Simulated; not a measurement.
# Stack of 1T-CdCl2 under 1T-MgBr2, shifted by a third of the diagonal in a perpendicular field, part 2 of 2

What dipole does a perpendicular field induce in the stack of 1T-CdCl2 under 1T-MgBr2, shifted by a third of the diagonal, and does the gap follow? A positive field points along +c.

Plane-wave DFT, PBE-D3(BJ), built-in PAW.

So far, gap on the k-mesh (eV): step 2 (relaxing the slab) 3.41.

## 3. Atoms held, field 0, start network

A sawtooth potential applies the field, turning back in the middle of the vacuum. With the dipole correction the typed value is the field outside the slab. The induced dipole is small, so the SCF threshold is tight.

The cell differs from the one that the last finished run ended in (c 45.815 → 27.085 Å).

The input, input.yaml:

```yaml
crystal:
  lattice:
    - [3.8361538675, 0.0, 0.0]
    - [-1.9180769338, 3.3222067021, 0.0]
    - [0.0, 0.0, 27.0852796635]
  atoms:
    - { symbol: Cl, position: [0.6666666667, 0.3333333333, 0.3322838129] }
    - { symbol: Cd, position: [0.0, 0.0, 0.3862509876] }
    - { symbol: Cl, position: [0.3333333333, 0.6666666667, 0.4399410562] }
    - { symbol: Br, position: [0.0, 0.0, 0.5562725783] }
    - { symbol: Mg, position: [0.3333333333, 0.6666666667, 0.6119090687] }
    - { symbol: Br, position: [0.6666666667, 0.3333333333, 0.6677161871] }
kpoints:
  mp_grid: { grid: [12, 12, 1] }
  band_path:
    path: [[0, 0, 0], [0.5, 0, 0], [0.33333333, 0.33333333, 0], [0, 0, 0]]
    npoints: 16
hamiltonian:
  xc: pbe
  dispersion: d3bj
scf:
  occupations: { method: fermi_dirac, width: 0.02585 }
  convergence: { dr2_threshold: 1.0e-10 }
efield:
  axis: 3
  dipole_correction: true
  ramp_position: 0.97
  ramp_width: 0.06
  amplitude: 0
output:
  dos: { projected: true, e_range: [-6, 5] }
  write_potential: true
  write_density: true
  volumetric_format: npy
  elf: true
```

The run is started by

```console
dft run input.yaml --threads 2 --pin off --max-ram 3072MiB --backend cpu --events-out ev --progress --plain --runs-dir out
```

Numbers of over 12 decimals in the logs are rounded to 6 here.

The program printed:

```text
[...]
Crystal: 6 atoms, lattice volume = 345.188 Å³
Basis set: ecut = 420 eV, 6739 PW (Γ)
Bands: 35, of which v1, the nominal top of the filled ones, is band 29 counted from 1 (28 counted from 0)
Symmetry: 6 space group operations
[...]
k-points: 19 of 144 (time reversal used)
[...]
SCF iter   1: F=—  HF=-17912.699733 eV  |F-HF|=—  |Δ(HF+E_count)|=         —  Δρ=4.90e-4  dr2=5.16e-3  ethr=1.77e-3  p=0.041 e·Å  D=2.16e-2 V/Å  ΔV_dip=-0.59 eV  dr2_dipole=3.07e-3  V_vac-E_F(+/−)=5.40/5.98 eV  ⟨swp⟩=15.1  Hψ=4236  notcnv=0
efield: sawtooth ramp at fractional position 0.9700 (set: `efield.ramp_position`, or a place that a band, a saddle search or an elastic batch's reference lends), width 0.0600; the density the first Hamiltonian is built on has a dipole p = 0.041 e·Å; the dipole correction subtracts the counter field D = 2.16e-2 V/Å, which shifts the + side's vacuum level by -0.59 eV against the − side's; the planar-averaged density in the ramp window peaks in size at 2.4e-6 e/Å³
[...]
SCF iter   2: F=—  HF=-17912.699740 eV  |F-HF|=—  |Δ(HF+E_count)|=   6.87e-6  Δρ=4.28e-4  dr2=1.89e-3  ethr=8.89e-6  p=0.014 e·Å  D=7.42e-3 V/Å  ΔV_dip=-0.20 eV  dr2_dipole=7.32e-5  V_vac-E_F(+/−)=5.58/5.78 eV  ⟨swp⟩=3.1  Hψ=1413  notcnv=0  defer=28
[...]
SCF iter  10: F=-17912.699224 eV  HF=-17912.699224 eV  |F-HF|=7.28e-12  |Δ(HF+E_count)|=  1.24e-10  Δρ=4.47e-8  dr2=7.52e-12  ethr=1.00e-12  p=0.002 e·Å  D=9.32e-4 V/Å  ΔV_dip=-0.03 eV  dr2_dipole=2.58e-15  V_vac-E_F(+/−)=5.64/5.66 eV  ⟨swp⟩=14.4  Hψ=2265  notcnv=0
SCF 1 converged in 10 iterations: F = -17912.699224 eV  dr2 = 7.52e-12
[...]
NSCF: frozen V_eff on 49 k-points
efield: sawtooth ramp at fractional position 0.9700 (kept from the solve that this one continues, or follows in the run), width 0.0600; the density the first Hamiltonian is built on has a dipole p = 0.002 e·Å; the dipole correction subtracts the counter field D = 9.32e-4 V/Å, which shifts the + side's vacuum level by -0.03 eV against the − side's; the planar-averaged density in the ramp window peaks in size at 5.7e-7 e/Å³
[...]
SCF converged after 10 iterations
Free energy (F): -17912.699224 eV
[...]
Internal energy: -17912.699224 eV  (E = F + TS)
E sigma→0 (E₀):  -17912.699224 eV
Fermi energy:    -0.816521 eV
Dipole field:    D = 0.000932 V/Å  (p = 0.001778 e·Å, saw-weighted, corrected)
Work function:   Φ+ = 5.6392 eV   Φ− = 5.6645 eV
Levels:          The Fermi level and band energies are counted from a zero that moves with the ramp; work functions are not
[...]
--- Band table (eV; the first three rows and the last of 19) ---
  k-point 0: bands = [... 25 lower, -2.8637, -2.8637, -2.5438, -2.5438, 0.8691, 2.4545, 3.1840, 3.5564, ... 2 higher]
  k-point 1: bands = [... 25 lower, -2.9308, -2.8485, -2.7402, -2.5640, 1.0580, 2.7107, 3.4221, 3.8422, ... 2 higher]
  k-point 2: bands = [... 25 lower, -3.1949, -3.0881, -2.8087, -2.6321, 1.4699, 3.2529, 3.9429, 4.3601, ... 2 higher]
  k-point 18: bands = [... 25 lower, -3.4632, -3.4396, -3.1774, -3.1588, 2.2153, 3.8628, 5.1501, 5.3482, ... 2 higher]
```

Elapsed: 48 s, on 2 threads of Intel Xeon at 2.50GHz (Skylake/Cascade Lake), shared host; peak memory 0.76 GiB; 92 s of CPU time.

This step gave:

* dipole along the normal: 0.001778 e·Å
* gap along the path: 3.413 eV
* smallest direct gap along the path: 3.413 eV
* step between the vacuum levels: -0.02524 eV
* ionisation energy, upper face: 7.367 eV
* electron affinity, upper face: 3.954 eV
* ionisation energy, lower face: 7.392 eV
* gap, the smaller of path and mesh: 3.413 eV

Running mean over a fixed 2.7 Å (it still follows the layers) of the planar mean; the ramp of the sawtooth is left out. Table of electron's electrostatic potential energy less the Fermi level by z:

```csv
z (Å),electron's electrostatic potential energy less the Fermi level (eV)
4,5.66
5,5.66
6,5.65
7,5.21
8,1.91
9,-1.66
10,-4.26
11,-4.24
12,-1.41
13,1.66
14,0.450
15,-2.91
16,-5.48
17,-5.32
18,-3.51
19,0.0856
20,4.78
21,5.61
22,5.64
23,5.64
```

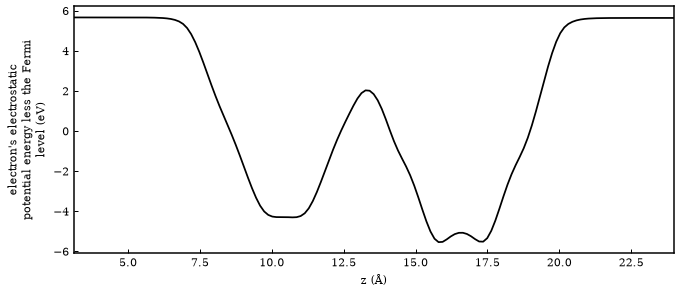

Electron's electrostatic potential energy less the Fermi level, plotted against z.

The density of states has structure finer than the step of the table below, so its rows give means over 0.5 eV, whole bins alone (the curve runs from -6 to 3.68 eV). Peaks (eV: height): -5.48: 12.0, -4.48: 19.0, -4.29: 8.32, -3.08: 11.2, -2.66: 13.1, -2.44: 21.0, -2.17: 11.0.

The density of states by energy, zero at the Fermi level of the run, which the smearing sets inside the gap; means over each step:

```csv
energy (eV),density of states (states/eV a cell)
-5.5,2.55
-5.0,2.97
-4.5,6.23
-4.0,4.55
-3.5,6.17
-3.0,6.82
-2.5,10.8
-2.0,6.62
-1.5,0.0653
-1.0,0
-0.5,0
0.0,0
0.5,0
1.0,0
1.5,0.00993
2.0,0.344
2.5,2.17
3.0,1.49
```

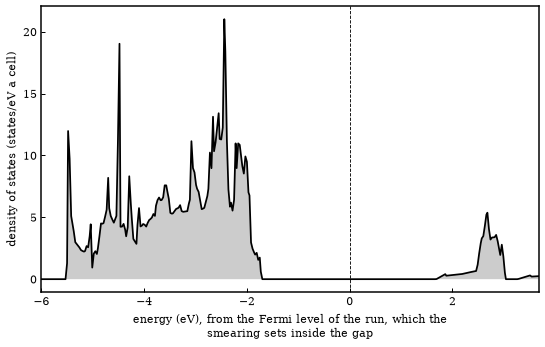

Density of states against energy.

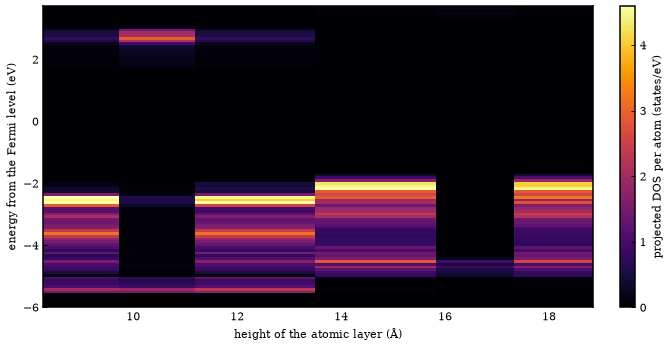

Projected DOS per atom over height of the atomic layer and energy from the Fermi level. Layers: Cl Cd Cl Br Mg Br from below.

The electronic bands at the labelled points (eV, zero at the Fermi level of the run, which the smearing sets inside the gap):

```
point  band 26  band 27  band 28  band 29  band 30  band 31  band 32  band 33
    Γ    -2.05    -2.05    -1.73    -1.73     1.69     3.27     4.00     4.37
    M    -2.61    -2.41    -2.22    -2.13     2.47     3.76     4.65     5.20
    K    -2.65    -2.62    -2.36    -2.34     3.03     4.68     5.97     6.16
    Γ    -2.05    -2.05    -1.73    -1.73     1.69     3.27     4.00     4.37
```

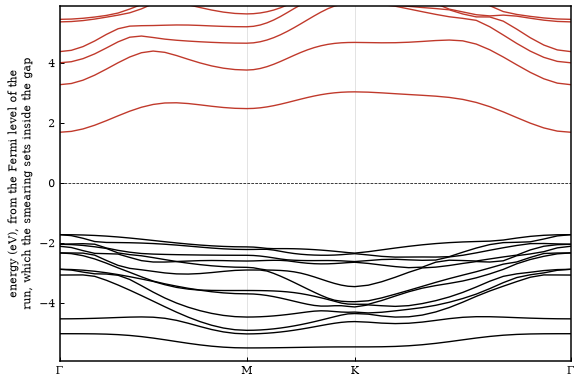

Electronic bands along the path; lines of filled and empty bands in two colours.

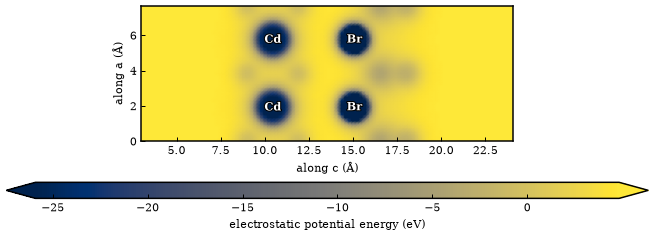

Electrostatic potential energy in the ca plane at fractional y = 0.000, with atoms of Cd and Br within 0.2 Å of it. With pseudopotentials it is smooth inside the atoms' cores, unlike the true potential. The map starts off the cell's origin, so that atoms lie inside it. The far vacuum is left out of the map.

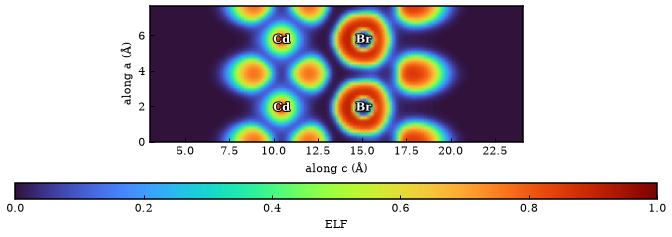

ELF in the ca plane at fractional y = 0.000, with atoms of Cd and Br within 0.2 Å of it. It is the smooth field of the valence electrons, not physical close to the nuclei. The map starts off the cell's origin, so that atoms lie inside it. The far vacuum is left out of the map.

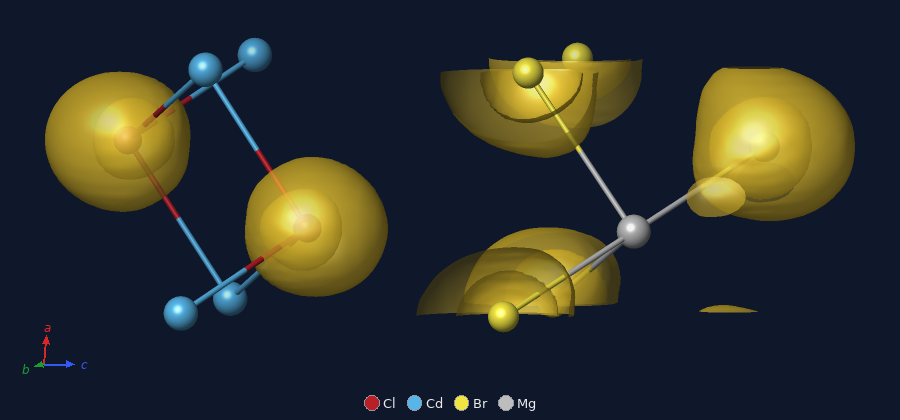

Surface of ELF = 0.83. Bonds to atoms that aren't drawn are left out.

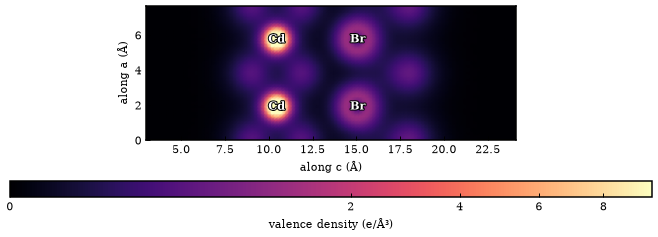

Valence density in the ca plane at fractional y = 0.000, with atoms of Cd and Br within 0.2 Å of it. It is the smooth field of the valence electrons, not physical close to the nuclei. The map starts off the cell's origin, so that atoms lie inside it. The colour scale is stretched toward low values. The far vacuum is left out of the map.

The gap is 3.41 eV, with the valence edge 7.37 eV and the conduction edge 3.95 eV under the upper vacuum level.

## 4. Atoms held, field 0.1 V/Å

input.yaml, as its differences from that of step 3:

```diff
@@ -26,7 +26,6 @@
   dipole_correction: true
-  ramp_position: 0.97
-  ramp_width: 0.06
-  amplitude: 0
+  ramp_position: 0.9594
+  ramp_width: 0.0879
+  amplitude: 0.1
 output:
-  dos: { projected: true, e_range: [-6, 5] }
   write_potential: true
@@ -34,2 +33 @@
   volumetric_format: npy
-  elf: true
```

The program printed:

```text
[...]
Crystal: 6 atoms, lattice volume = 345.188 Å³
Basis set: ecut = 420 eV, 6739 PW (Γ)
Bands: 35, of which v1, the nominal top of the filled ones, is band 29 counted from 1 (28 counted from 0)
Symmetry: 6 space group operations
[...]
k-points: 19 of 144 (time reversal used)
[...]
k-point 0: bands = [... 25 lower, -2.7749, -2.7749, -2.4428, -2.4428, 0.7698, 2.5467, 3.0891, 3.6510, ... 2 higher]
  k-point 1: bands = [... 25 lower, -2.8418, -2.7676, -2.6416, -2.4639, 0.9573, 2.8058, 3.3247, 3.9385, ... 2 higher]
  k-point 2: bands = [... 25 lower, -3.1203, -3.0035, -2.7277, -2.5333, 1.3676, 3.3526, 3.8336, 4.4554, ... 2 higher]
  k-point 18: bands = [... 25 lower, -3.5682, -3.5236, -3.1001, -3.0509, 2.1135, 3.9552, 5.0985, 5.2495, ... 2 higher]
[key lines of the parts left out:]
SCF converged after 11 iterations
Free energy (F): -17912.702341 eV
Fermi energy:    -0.815946 eV
Dipole field:    D = 0.031750 V/Å  (p = 0.060567 e·Å, saw-weighted, corrected)
```

It took 51 s on 2 threads; peak memory 0.67 GiB; 100 s of CPU time.

The dipole is 0.0606 e·Å, 0.0588 e·Å from its value without field, and the gap 3.213 eV.

## 5. Atoms held, field -0.1 V/Å

input.yaml, as its differences from that of step 4:

```diff
@@ -28,3 +28,3 @@
   ramp_width: 0.0879
-  amplitude: 0.1
+  amplitude: -0.1
 output:
```

The program printed:

```text
[...]
Crystal: 6 atoms, lattice volume = 345.188 Å³
Basis set: ecut = 420 eV, 6739 PW (Γ)
Bands: 35, of which v1, the nominal top of the filled ones, is band 29 counted from 1 (28 counted from 0)
Symmetry: 6 space group operations
[...]
k-points: 19 of 144 (time reversal used)
[...]
k-point 0: bands = [... 25 lower, -2.9568, -2.9568, -2.6393, -2.6393, 0.9660, 2.3538, 3.2818, 3.4617, ... 2 higher]
  k-point 1: bands = [... 25 lower, -3.0167, -2.9244, -2.8325, -2.6592, 1.1568, 2.6059, 3.5212, 3.7439, ... 2 higher]
  k-point 2: bands = [... 25 lower, -3.2014, -3.0743, -2.8823, -2.7266, 1.5711, 3.1428, 4.0419, 4.2229, ... 2 higher]
  k-point 18: bands = [... 25 lower, -3.3790, -3.3521, -3.2540, -3.2448, 2.3166, 3.7683, 5.1766, 5.4298, ... 2 higher]
[key lines of the parts left out:]
SCF converged after 11 iterations
Free energy (F): -17912.701985 eV
Fermi energy:    -0.815706 eV
Dipole field:    D = -0.029874 V/Å  (p = -0.056989 e·Å, saw-weighted, corrected)
```

The job ended after 53 s (2 threads; peak memory 0.67 GiB; 1.7 min of CPU time).

The dipole is -0.0570 e·Å, -0.0588 e·Å from its value without field, and the gap 3.605 eV.

## 6. Response, atoms held

This step: plane-wave DFT, PBE-D3(BJ), built-in PAW; response to a field along the normal, atoms held.

The dipoles give the slope, and the difference of two potentials shows where the field is screened.

Numbers from this step:

- equivalent conductor thickness p/(ε₀AE): 8.346 Å
- distance between the outer atoms: 9.085 Å

The dipole of the cell by applied field:

| applied field (V/Å) | dipole of the cell (e·Å) |
| --- | --- |
| -0.1000 | -0.0570 |
| 0.0000 | 0.00178 |
| 0.1000 | 0.0606 |

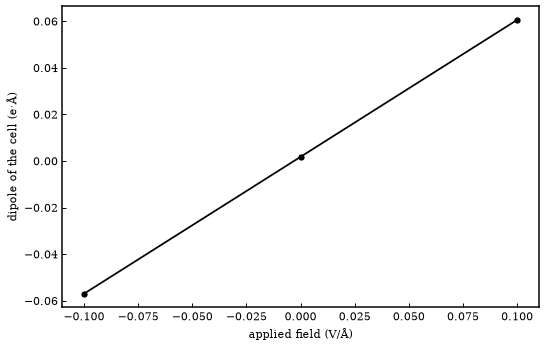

Dipole of the cell, plotted against applied field.

Local field over the applied field, running mean. From the potentials at -0.1 and 0.1 V/Å; running mean over 2.8 Å. Local field over applied field against z:

```csv
z (Å),local field over applied field
6,0.981
8,0.588
10,0.202
12,0.330
14,0.434
16,0.228
18,0.274
20,0.795
22,0.997
```

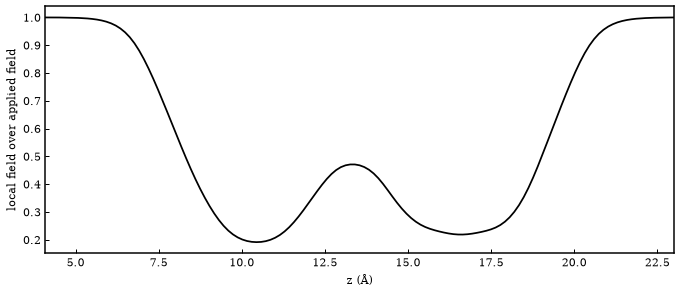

Local field over applied field against z.

The induced electron density oscillates, so the rows of the table below give means over windows of 2.96 Å about each position, cut where the curve ends. Its maxima inside the range that stand out by 2 % of the span (Å: e/Å³ per V/Å): 8.2: 0.00351, 11.0: 8.0e-4, 14.1: 0.00322, 17.1: 0.00225. Its minima: 9.9: -8.4e-4, 12.7: -0.00308, 16.1: -0.00222, 19.0: -0.00365.

Electrons, planar mean, per unit field. Table of induced electron density by z; means over each step:

```
z (Å)  induced electron density (e/Å³ per V/Å)
 5.57                                   1.0e-4
 8.53                                  0.00137
11.49                                  -7.6e-4
14.45                                   7.5e-4
17.41                                  -3.3e-4
20.37                                 -0.00114
```

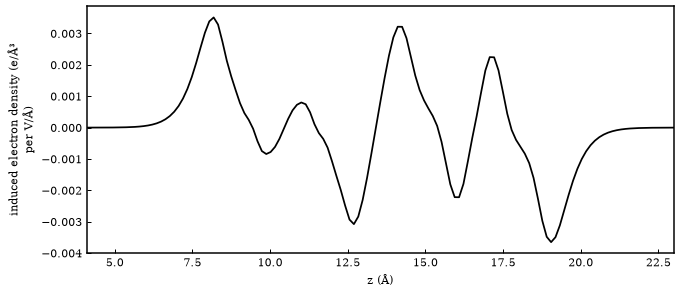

Induced electron density against z.

The smaller of the gaps on the path and on the k-mesh, counted as 0 under 0.03 eV; in a wide-gap layer a fall can come from a state in the tilted vacuum. Table of gap by applied field:

```csv
applied field (V/Å),gap (eV)
-0.1000,3.61
0.0000,3.41
0.1000,3.21
```

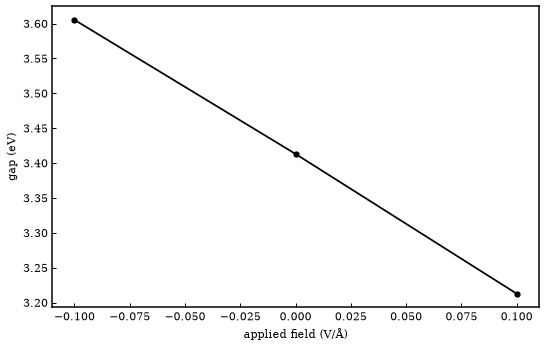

Gap, plotted against applied field.

By hand: between -0.1 and 0.1 V/Å the dipole changes by 0.1176 e·Å, a slope of 0.5878 e·Å²/V. A perfect conductor of thickness t has p = ε₀AEt, so t = 180.95 × 0.5878 / 12.744 = 8.35 Å (e/ε₀ = 180.95 V·Å, A in Å²).

The induced dipole is that of a conductor 8.35 Å thick.

## 7. Summary of results

```
gap without field                          : 3.41 eV
ionisation energy, upper face              : 7.37 eV
electron affinity, upper face              : 3.95 eV
step between the vacuum levels             : -0.0252 eV
equivalent conductor thickness, atoms held : 8.35 Å
```

In words: The induced dipole equals that of a perfect conductor 8.35 Å thick, while the outer atoms lie 9.09 Å apart; an out-of-plane ε follows only once a thickness t is chosen, by 1 − 1/ε = 8.35 Å / t. The two faces differ: the vacuum level above lies 0.03 eV lower than the one below. The gap goes from 3.41 eV to 3.61 eV at -0.1 V/Å. With the field reversed the gap is 3.21 eV at 0.1 V/Å. Semilocal functionals give gaps that are too small, and excitons are not included. Spin-orbit coupling is left out, which matters for the bands of elements this heavy.

[Logs are printed without paths, hosts, clocks, repeated set-up lines and the standing remarks that a program may print on its own settings, such as how far it seeks lower states.]

[Hosts, paths, dates, database ids (printed as entryN), source tags and the programs' standing remarks are cut or masked in the printed files.]

[Maps of the electrostatic potential energy from the program leave out the sawtooth potential of an applied field or a dipole correction, so their vacuum need not be flat; planar profiles and work functions include it.]
